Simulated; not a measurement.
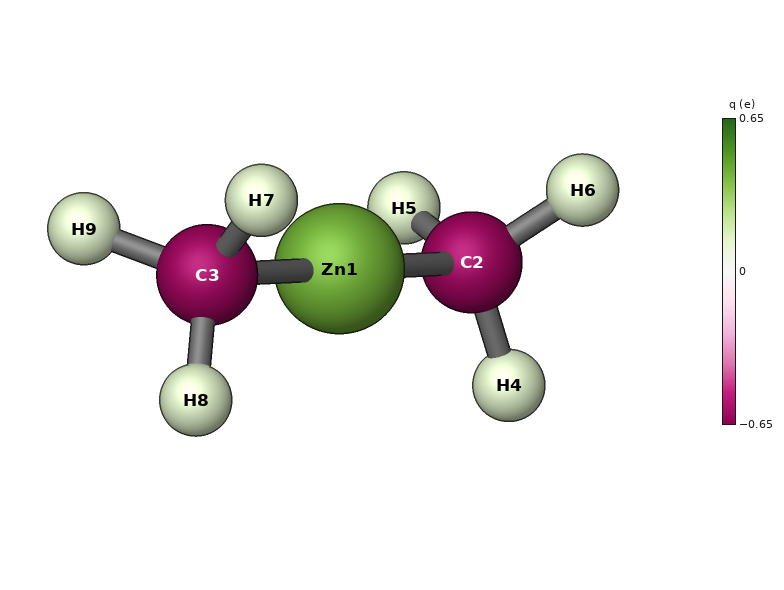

Atoms are coloured by their Mulliken charges. Computed geometry: PBE0-D4/def2-TZVP optimisation. Level of theory: RKS PBE0-D4/def2-TZVP.

Give the Mulliken charges atom by atom.

```tsv
atom	value (e)
Zn1	0.42
C2	−0.61
C3	−0.61
H4	0.13
H5	0.13
H6	0.13
H7	0.13
H8	0.13
H9	0.13
```

Mulliken values depend strongly on the basis set and can even reverse the polarity of a bond.

Run time: the PBE0-D4/def2-TZVP vibrational analysis behind this (9 atoms in its input) took 73 s on 5 threads of AMD EPYC 7R13. The host was shared, and the program was a development build.
